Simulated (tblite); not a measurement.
# GFN2-xTB run of SbNH4S (SMILES [NH2][SbH][SH])

Aim: the electronic atomisation energy of SbNH4S at GFN2-xTB, from 5 runs. 

The calculation is run with tblite 0.8.0.

12 further runs of the same task are left out: 12 set aside as unsound or not needed.

## (1) The structure to begin with

The species is SbNH4S (7 atoms), meant as a singlet with charge 0. SMILES: `[NH2][SbH][SH]`. The shape was relaxed beforehand at GFN2-xTB. This is one conformer, not always the lowest.

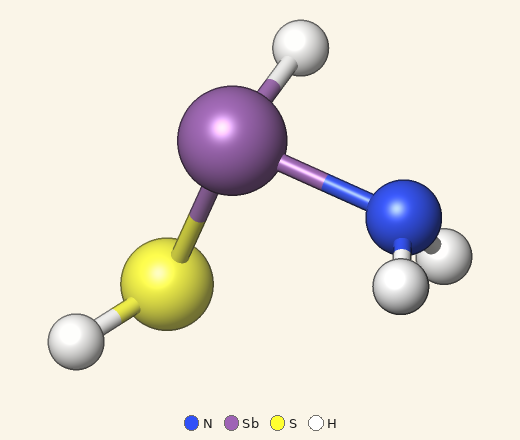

The structure, seen from a chosen angle (nitrogen blue, antimony purple, sulfur yellow, hydrogen white).

## (2) Vibrational wavenumbers at GFN2-xTB

File input.xyz:

```xyz
7

N     -1.068399     0.804076    -0.588577
Sb     0.840032     0.792343     0.062521
S      0.961061    -1.545532     0.751980
H     -1.652581     0.152954    -0.076862
H     -1.156641     0.572003    -1.569551
H      0.283478     1.157583     1.621907
H      1.793041    -1.933417    -0.201419
```

File xtb_job.py:

```python
import json
import numpy as np
from tblite.interface import Calculator
from tblite.interface import symbols_to_numbers
from ase.data import atomic_masses

symbols = list(map(str, np.loadtxt("input.xyz", skiprows=2, usecols=0, dtype=str, ndmin=1)))
numbers = np.array(symbols_to_numbers(symbols))
positions = np.loadtxt("input.xyz", skiprows=2, usecols=(1, 2, 3), ndmin=2) / 0.529177210903

calc = Calculator("GFN2-xTB", numbers, positions, charge=0, uhf=0)
calc.set("verbosity", 0)
calc.set("accuracy", 0.01)
sp = calc.singlepoint()
h = 0.005  # bohr
n = positions.size
H, D = np.zeros((n, n)), np.zeros((n, 3))
for a in range(n):
    g, d = [], []
    for sign in (1, -1):
        x = positions.ravel().copy()
        x[a] += sign * h
        calc.update(x.reshape(-1, 3))
        y = calc.singlepoint()
        g.append(y.get('gradient').ravel())
        d.append(y.get('dipole'))
    H[a], D[a] = (g[0] - g[1]) / (2 * h), (d[0] - d[1]) / (2 * h)
mass = np.repeat(atomic_masses[numbers], 3)
H = (H + H.T) / 2 / np.sqrt(np.outer(mass, mass))
# project out translations and rotations
com = positions - atomic_masses[numbers] @ positions / atomic_masses[numbers].sum()
T = [np.tile(v, len(numbers)) for v in np.eye(3)] + [np.cross(com, v).ravel() for v in np.eye(3)]
U, sv, _ = np.linalg.svd((np.array(T) * np.sqrt(mass)).T)
Q = U[:, (sv > 1e-3 * sv.max()).sum():]
w, V = np.linalg.eigh(Q.T @ H @ Q)
freq = np.sign(w) * np.sqrt(np.abs(w)) * 5140.487
inten = (((Q @ V).T / np.sqrt(mass)) @ D) ** 2
inten = inten.sum(axis=1) * 974.88
print(f"E = {sp.get('energy'):.8f} Eh, max gradient {np.abs(sp.get('gradient')).max():.2e} Eh/bohr")
print("mode   frequency/cm^-1   IR/(km/mol)")
for i, (v, s) in enumerate(zip(freq, inten), 1):
    print(f"{i:4d} {v:14.2f} {s:14.3f}")
zpe = freq[freq > 0].sum() / 2 / 219474.63
print(f"imaginary modes: {(freq < -10).sum()}, zero-point energy {zpe:.6f} Eh = {zpe * 27.211386:.4f} eV")
out = {k: np.asarray(sp.get(k)).tolist() for k in ("energy", "gradient", "charges", "dipole", "orbital-energies", "orbital-occupations")}
out.update(symbols=symbols, positions=(positions * 0.529177210903).tolist(), frequencies=freq.tolist(), intensities=inten.tolist(), zpe=zpe)
json.dump(out, open("results.json", "w"))
```

Run with:

```
$ python xtb_job.py
```

What it wrote:

```text
E = -10.44047149 Eh, max gradient 2.66e-05 Eh/bohr
mode   frequency/cm^-1   IR/(km/mol)
   1         124.23         33.845
   2         146.30         13.685
   3         213.62         41.880
   4         320.52         38.839
   5         489.76        148.220
   6         530.17         22.603
   7         618.40         15.259
   8         701.31         56.834
   9         712.67        131.181
  10         837.00         47.726
  11        1501.54         22.705
  12        1623.37        660.342
  13        2463.13        109.869
  14        3391.20          5.348
  15        3429.83          2.422
imaginary modes: 0, zero-point energy 0.038964 Eh = 1.0603 eV
```

Run time: 0.31 s. Hardware: 1 thread of Intel Xeon at 2.70GHz, shared host.

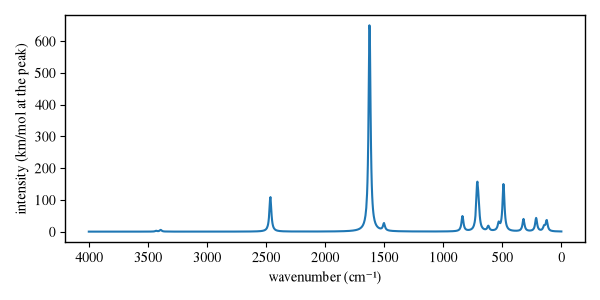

Harmonic infrared spectrum, unscaled, lines broadened by 10 cm⁻¹.

## (3) The H atom: a single-point energy at GFN2-xTB

File script.py:

```python
import json
import numpy as np
from tblite.interface import Calculator

symbols = ["H"]
numbers = np.array([1])
positions = np.array([  # bohr
    [0.000000, 0.000000, 0.000000],
])

calculator = Calculator("GFN2-xTB", numbers, positions, charge=0, uhf=1)
calculator.set("verbosity", 0)
calculator.set("accuracy", 0.1)
calculator.add("spin-polarization", 1.0)
sp = calculator.singlepoint()

print(f"Energy: {sp.get('energy'):.8f} Eh")
eps = np.atleast_2d(sp.get("orbital-energies")) * 27.211386
occ = np.atleast_2d(sp.get("orbital-occupations"))
filled = occ.sum(axis=0) if eps.shape[0] == 1 else occ[0]
homo = np.nonzero(filled > 0.5)[0].max()
print(f"HOMO {eps[0, homo]:.4f} eV")
if homo + 1 < eps.shape[1]:
    print(f"LUMO {eps[0, homo + 1]:.4f} eV, gap {eps[0, homo + 1] - eps[0, homo]:.4f} eV")
mu = sp.get("dipole") * 2.541746
print(f"|mu|: {np.linalg.norm(mu):.4f} D, components " + " ".join(f"{c:.4f}" for c in mu))
q = sp.get("charges")
print("Charges:", " ".join(f"{s}{i + 1}={c:+.4f}" for i, (s, c) in enumerate(zip(symbols, q))))
out = {k: np.asarray(sp.get(k)).tolist() for k in ("energy", "gradient", "charges", "dipole", "orbital-energies", "orbital-occupations")}
out.update(symbols=symbols, positions=(positions * 0.529177210903).tolist())
json.dump(out, open("results.json", "w"))
```

Run the same way, it converges to -0.42930 Eh (log not shown).

## (4) The N atom: the energy at GFN2-xTB

File calc.py:

```python
import json
import numpy as np
from tblite.interface import Calculator

symbols = ["N"]
numbers = np.array([7])
positions = np.array([  # bohr
    [0.000000, 0.000000, 0.000000],
])

tb = Calculator("GFN2-xTB", numbers, positions, charge=0, uhf=3)
tb.set("verbosity", 0)
tb.set("accuracy", 0.1)
tb.add("spin-polarization", 1.0)
res = tb.singlepoint()

print(f"Total energy: {res.get('energy'):.8f} Eh")
eps = np.atleast_2d(res.get("orbital-energies")) * 27.211386
occ = np.atleast_2d(res.get("orbital-occupations"))
filled = occ.sum(axis=0) if eps.shape[0] == 1 else occ[0]
homo = np.nonzero(filled > 0.5)[0].max()
print(f"HOMO {eps[0, homo]:.4f} eV")
if homo + 1 < eps.shape[1]:
    print(f"LUMO {eps[0, homo + 1]:.4f} eV, gap {eps[0, homo + 1] - eps[0, homo]:.4f} eV")
mu = res.get("dipole") * 2.541746
print(f"Dipole moment: {np.linalg.norm(mu):.4f} D, components " + " ".join(f"{c:.4f}" for c in mu))
q = res.get("charges")
print("Charges:", " ".join(f"{s}{i + 1}={c:+.4f}" for i, (s, c) in enumerate(zip(symbols, q))))
out = {k: np.asarray(res.get(k)).tolist() for k in ("energy", "gradient", "charges", "dipole", "orbital-energies", "orbital-occupations")}
out.update(symbols=symbols, positions=(positions * 0.529177210903).tolist())
json.dump(out, open("results.json", "w"))
```

Run the same way, it converges to -2.72035 Eh (log not shown).

## (5) The S atom: the energy at GFN2-xTB

File xtb_job.py:

```python
"""GFN2-xTB single point"""
import json
import numpy as np
from tblite.interface import Calculator
from tblite.interface import symbols_to_numbers

geometry = """
S      0.000000     0.000000     0.000000
"""
lines = [l.split() for l in geometry.strip().splitlines()]
symbols = [l[0] for l in lines]
numbers = np.array(symbols_to_numbers(symbols))
positions = np.array([l[1:4] for l in lines], float) / 0.52917721

xtb = Calculator("GFN2-xTB", numbers, positions, charge=0, uhf=2)
xtb.set("verbosity", 0)
xtb.set("accuracy", 0.1)
xtb.add("spin-polarization", 1.0)
sp = xtb.singlepoint()

print(f"total energy: {sp.get('energy') * 627.5095:.8f} kcal/mol")
eps = np.atleast_2d(sp.get("orbital-energies")) * 27.211386
occ = np.atleast_2d(sp.get("orbital-occupations"))
filled = occ.sum(axis=0) if eps.shape[0] == 1 else occ[0]
homo = np.nonzero(filled > 0.5)[0].max()
print(f"HOMO {eps[0, homo]:.4f} eV")
if homo + 1 < eps.shape[1]:
    print(f"LUMO {eps[0, homo + 1]:.4f} eV, gap {eps[0, homo + 1] - eps[0, homo]:.4f} eV")
mu = sp.get("dipole") * 2.541746
print(f"dipole: {np.linalg.norm(mu):.4f} D, components " + " ".join(f"{c:.4f}" for c in mu))
q = sp.get("charges")
print("Charges:", " ".join(f"{s}{i + 1}={c:+.4f}" for i, (s, c) in enumerate(zip(symbols, q))))
out = {k: np.asarray(sp.get(k)).tolist() for k in ("energy", "gradient", "charges", "dipole", "orbital-energies", "orbital-occupations")}
out.update(symbols=symbols, positions=(positions * 0.529177210903).tolist())
json.dump(out, open("results.json", "w"))
```

Run the same way, it converges to -3.17746 Eh (log not shown).

## (6) The Sb atom: a single-point energy at GFN2-xTB

File calc.py:

```python
import json
import numpy as np
from ase import Atom, Atoms
from tblite.ase import TBLite
from ase.units import kcal, mol as mol_
from ase.units import Debye

system = Atoms([
    Atom("Sb", (0.000000, 0.000000, 0.000000)),
])
start = system.get_positions()

system.calc = TBLite(
    method="GFN2-xTB",
    multiplicity=4,
    accuracy=0.1,
    spin_polarization=1.0,
)
print(f"Energy: {system.get_potential_energy() / (kcal / mol_):.6f} kcal/mol")
print(f"Dipole: {np.linalg.norm(system.get_dipole_moment()) / Debye:.4f} D")
for a, q in zip(system, system.get_charges()):
    print(f"{a.symbol}{a.index + 1} {q:+.4f}")
json.dump(dict(energy=system.get_potential_energy(), forces=system.get_forces().tolist(), dipole=system.get_dipole_moment().tolist(), charges=system.get_charges().tolist(),
               symbols=system.get_chemical_symbols(), start=start.tolist(), final=system.positions.tolist()), open("results.json", "w"))
```

Run the same way, it converges to -2.21291 Eh (log not shown).

## (7) Outcome

At GFN2-xTB:

| quantity | value |
| --- | --- |
| molecule: total energy | -10.44047 Eh |
| molecule: dipole moment | 3.05 D |
| molecule: HOMO energy | -10.24 eV |
| molecule: LUMO energy | -6.45 eV |
| molecule: HOMO–LUMO gap | 3.79 eV |
| molecule: largest force on an atom | 0.002 eV/Å |
| molecule: lowest harmonic wavenumber | 124 cm⁻¹ |
| molecule: highest harmonic wavenumber | 3430 cm⁻¹ |
| molecule: zero-point energy | 102.3 kJ/mol |
| H atom: total energy | -0.42930 Eh |
| H atom: dipole moment | 0.00 D |
| H atom: HOMO energy (as the program lists it) | -12.66 eV |
| H atom: largest force on an atom | 0.000 eV/Å |
| N atom: total energy | -2.72035 Eh |
| N atom: dipole moment | 0.00 D |
| N atom: HOMO energy (as the program lists it) | -14.75 eV |
| N atom: largest force on an atom | 0.000 eV/Å |
| S atom: total energy | -3.17746 Eh |
| S atom: dipole moment | 0.00 D |
| S atom: HOMO energy (as the program lists it) | -12.22 eV |
| S atom: LUMO energy (as the program lists it) | -1.08 eV |
| S atom: largest force on an atom | 0.000 eV/Å |
| Sb atom: total energy | -2.21291 Eh |
| Sb atom: dipole moment | 0.00 D |
| Sb atom: largest force on an atom | 0.000 eV/Å |
| electronic atomisation energy | 16.669 eV |

Taking the molecule apart into free atoms costs 16.67 eV (1608 kJ/mol), before zero-point energy and without spin-orbit coupling. Tight-binding and semi-empirical models aren't fitted to free atoms, so this value can be far from the true one. All 15 modes (molecule) are real, so the shape is a minimum at this level.
